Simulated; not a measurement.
**C2H3IOSi: rigid torsion scan in Python**

A script is to give a rigid torsion scan; the system is C2H3IOSi.

Computed with an electronic-structure code through its Python package. Level of theory: CAM-B3LYP/def2-SVP.

## 1. The structure

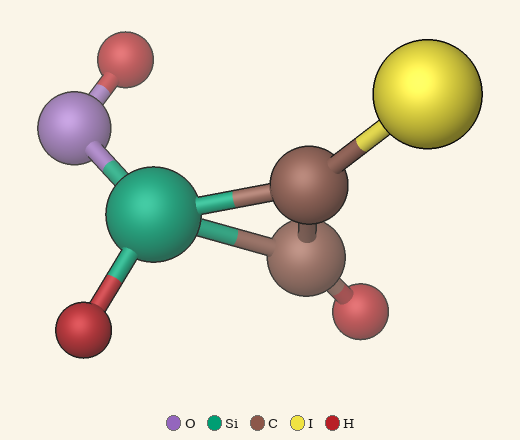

The structure that the script starts from, seen from a chosen angle (oxygen purple, silicon teal, carbon brown, iodine yellow, hydrogen red).

No structure file is read: the coordinates are typed or built in the script.

## 2. The script

Contents of torsion.py:

```python
"""Rigid torsion scan of C2H3IOSi."""

import dft as az
from ase import Atoms

BASIS = "def2-SVP"
FUNCTIONAL = "CAM-B3LYP"
FORCE_TOL = 0.02

atoms = Atoms(["O", "Si", "C", "C", "I", "H", "H", "H"], positions=[
    (-0.5221, 0.8681, 1.6547),
    (0.5441, 0.2864, 0.6069),
    (-0.1605, -1.0058, -0.4179),
    (0.2229, 0.0883, -1.074),
    (0.112, 0.8461, -2.8105),
    (-1.4723, 1.0039, 1.2917),
    (1.8416, -0.1666, 1.2238),
    (-0.4735, -1.9774, -0.5305),
])

# relax first, so that the scan starts from a minimum
first = (
    az.Crystal.molecule_from_ase(atoms).calculation()
    .basis(gaussian=BASIS)
    .functional(FUNCTIONAL)
    .relax(force_tolerance=FORCE_TOL, max_steps=80)
)
atoms.positions = first.run().report["positions_ang"]

start = atoms.get_dihedral(2, 1, 0, 5)
energies = {}
for turn in range(0, 360, 30):
    turned = atoms.copy()
    turned.set_dihedral(2, 1, 0, 5, start + turn, indices=[0, 5])
    calculation = az.Crystal.molecule_from_ase(turned).calculation()
    calculation = calculation.basis(gaussian=BASIS)
    calculation = calculation.functional(FUNCTIONAL)
    energies[round((start + turn) % 360)] = calculation.run().report["free_energy_ev"]
floor = min(energies.values())
print("dihedral C2-Si1-O0-H5 (deg)   E - E(min) (kcal/mol)")
for angle, e in sorted(energies.items()):
    print(f"{angle:8d} {23.060548 * (e - floor):14.3f}  " + "#" * int(30 * (e - floor) / max(max(energies.values()) - floor, 1e-9)))
```

## 3. The input behind the calls

The package turns the script's settings into the engine's input (first run):

```yaml
crystal:
  periodic: [false, false, false]
  atoms:
    - { symbol: O, position_ang: [-0.5221, 0.8681, 1.6547] }
    - { symbol: Si, position_ang: [0.5441, 0.2864, 0.6069] }
    - { symbol: C, position_ang: [-0.1605, -1.0058, -0.4179] }
    - { symbol: C, position_ang: [0.2229, 0.0883, -1.074] }
    - { symbol: I, position_ang: [0.112, 0.8461, -2.8105] }
    - { symbol: H, position_ang: [-1.4723, 1.0039, 1.2917] }
    - { symbol: H, position_ang: [1.8416, -0.1666, 1.2238] }
    - { symbol: H, position_ang: [-0.4735, -1.9774, -0.5305] }
basis:
  gaussian:
    orbitals: def2-SVP
hamiltonian:
  xc: cam_b3lyp
relax:
  f_tol: 0.02
  max_steps: 80
```

## 4. The run

Launch:

```sh
$ python torsion.py
```

Standard output:

```text
dihedral C2-Si1-O0-H5 (deg)   E - E(min) (kcal/mol)
       3          0.853  #######
      33          2.555  #####################
      63          3.649  ##############################
      93          3.514  ############################
     123          2.770  ######################
     153          2.327  ###################
     183          2.578  #####################
     213          3.214  ##########################
     243          3.352  ###########################
     273          2.337  ###################
     303          0.745  ######
     333          0.000
```

It took 2 min on 1 thread of Arm Neoverse V1, shared host; peak memory 0.36 GiB.

## 5. The relaxation of run 0, step by step

Relaxation path:

```csv
step,energy from step 1 (eV),largest force component (eV/Å)
1,0.0000,4.5624
2,-1.0764,0.7303
3,-1.2025,0.3708
4,-1.0931,1.3009
5,-1.2201,0.0786
6,-1.2218,0.0548
7,-1.2222,0.0343
8,-1.2223,0.0137
```

Step 1 is the start. Step 4 was tried and not accepted.

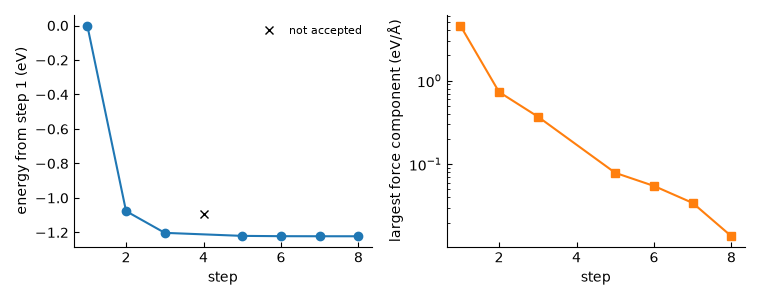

Energy and largest force along the relaxation.

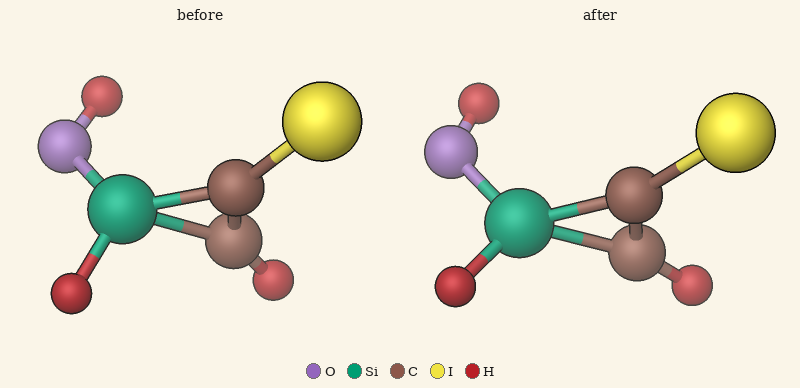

Before and after, at one scale.

Before: Bond lengths: O1–Si2 1.604 Å, Si2–C3 1.793 Å, Si2–C4 1.723 Å, C3–C4 1.332 Å, C4–I5 1.898 Å, O1–H6 1.026 Å, Si2–H7 1.506 Å, C3–H8 1.027 Å. Angles: O1–Si2–C3 111.9°, O1–Si2–C4 123.7°, O1–Si2–H7 114.5°, C3–Si2–C4 44.5°, C3–Si2–H7 110.8°, C4–Si2–H7 121.7°, Si2–O1–H6 115.6°, Si2–C3–C4 64.9°, Si2–C3–H8 149.8°, C4–C3–H8 144.2°, Si2–C4–C3 70.6°, Si2–C4–I5 149.1°, C3–C4–I5 139.6°.

After: Bond lengths: O1–Si2 1.650 Å, Si2–C3 1.814 Å, Si2–C4 1.803 Å, C3–C4 1.341 Å, C4–I5 2.089 Å, O1–H6 0.964 Å, Si2–H7 1.471 Å, C3–H8 1.093 Å. Angles: O1–Si2–C3 125.2°, O1–Si2–C4 125.1°, O1–Si2–H7 104.4°, C3–Si2–C4 43.5°, C3–Si2–H7 124.2°, C4–Si2–H7 124.3°, Si2–O1–H6 118.8°, Si2–C3–C4 67.8°, Si2–C3–H8 157.1°, C4–C3–H8 135.1°, Si2–C4–C3 68.7°, Si2–C4–I5 157.8°, C3–C4–I5 133.5°.

Run 0 is this relaxation; the runs after it count from 1.

## 6. Run by run

The 12 runs, in the order started:

```csv
run,turn (°),energy from run 1 (eV),SCF cycles,CPU time (s)
1,0,0.0000,18,4.9
2,30,0.0370,18,4.9
3,60,0.1108,19,4.9
4,90,0.1582,18,4.7
5,120,0.1524,18,4.7
6,150,0.1201,19,4.8
7,180,0.1009,19,4.9
8,210,0.1118,18,4.9
9,240,0.1394,18,4.9
10,270,0.1453,18,4.9
11,300,0.1013,19,4.9
12,330,0.0323,19,4.9
```

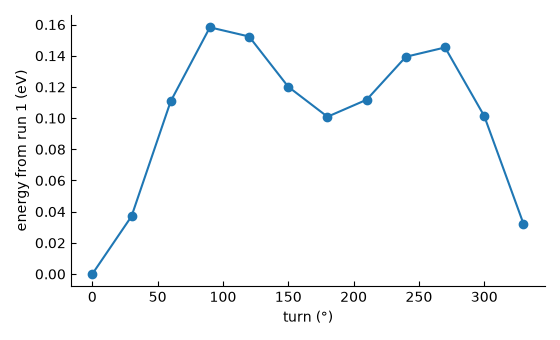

Energy against turn; lines join the points.

## 7. Results

| quantity | value |
| --- | --- |
| runs compared | 12 |
| range of energy | 0.158 eV |
| lowest point, turn (°) | 0 |

**Reading.** The lowest point lies at a turn of 0°, the highest 0.158 eV (15.3 kJ/mol) above it at 90°. The grid can miss the true lowest and highest points, and the rest of the molecule is held rigid. Run 0: The relaxation took 6 moves; the largest shift is 0.320 Å, of atom 8 (H). The scan is rigid and the energies are electronic, in a modest basis. With rigid groups the curve can differ much from the relaxed path, the start wasn't checked as a minimum of this torsion, and equivalent turns needn't return to the same energy. def2 sets replace the cores of elements past krypton by effective core potentials.
